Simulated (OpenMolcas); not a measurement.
# How methods differ on CH6ClNSi (SMILES C[SiH](N)Cl)

The species is CH6ClNSi (10 atoms), meant as a singlet with charge 0. As SMILES, `C[SiH](N)Cl`. The shape is that of a PBE0-D4/def2-TZVP optimisation. This is one conformer, not always the lowest.

```xyz
10

C    -0.9243    0.9603   -0.4296
Si   -0.0556   -0.6376   -0.0734
N     1.2008   -0.3792    1.0508
Cl    0.5949   -1.3925   -1.9008
H    -1.7200    0.8095   -1.1616
H    -1.3595    1.3697    0.4850
H    -0.2269    1.6943   -0.8414
H    -0.9365   -1.6895    0.4826
H     1.8475    0.3826    0.9176
H     1.6627   -1.1687    1.4738
```

Quantity: the energy change with the Si2–Cl4 bond stretched from 2.081 to 2.394 Å, in eV. The values are calculated.

| level | kind | program | value (eV) | less CCSD(T)/6-31G* | CPU time (all runs) |
| --- | --- | --- | --- | --- | --- |
| SVWN5/6-31G* (spherical functions) (restricted) | LDA | OpenMolcas | 0.46 | -0.02 | 46 s |
| revPBE/6-31G* (spherical functions) (restricted) | GGA | OpenMolcas | 0.31 | -0.17 | 68 s |
| M06-L/6-31G* (spherical functions) (restricted) | meta-GGA | OpenMolcas | 0.46 | -0.02 | 82 s |
| r2SCAN/6-31G* (spherical functions) (restricted) | meta-GGA | OpenMolcas | 0.42 | -0.06 | 84 s |
| B3LYP/6-31G* (spherical functions) (restricted) | global hybrid | OpenMolcas | 0.38 | -0.10 | 64 s |
| B2PLYP/6-31G* (spherical functions) (restricted) | double hybrid | OpenMolcas | 0.44 | -0.04 | 50 s |
| MP2/6-31G* (spherical functions) (restricted) | perturbation theory | OpenMolcas | 0.51 | +0.03 | 12 s |
| CCSD(T)/6-31G* (spherical functions) (restricted) | coupled cluster or CI | OpenMolcas | 0.48 | 0.00 | 58 s |

Differences are taken from CCSD(T)/6-31G* (spherical functions) (restricted) for orientation; it has basis-set and higher-order errors of its own. The first shape isn't each level's own minimum. The values span 0.31 to 0.51 eV. CPU times are rough (shared hosts).

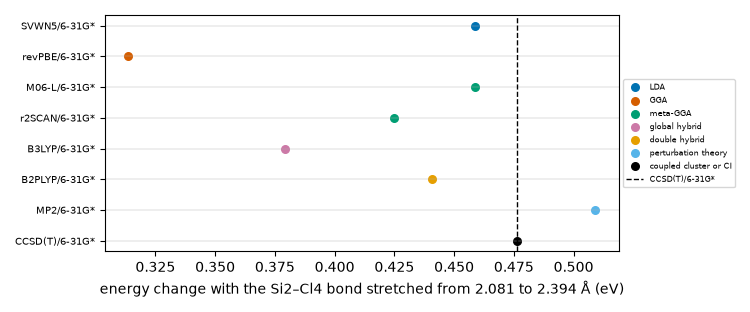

The values of the table, level by level.

Hardware for the timed runs behind this: one thread of AMD EPYC 7R43 (Zen 3). The machines were shared with other jobs.
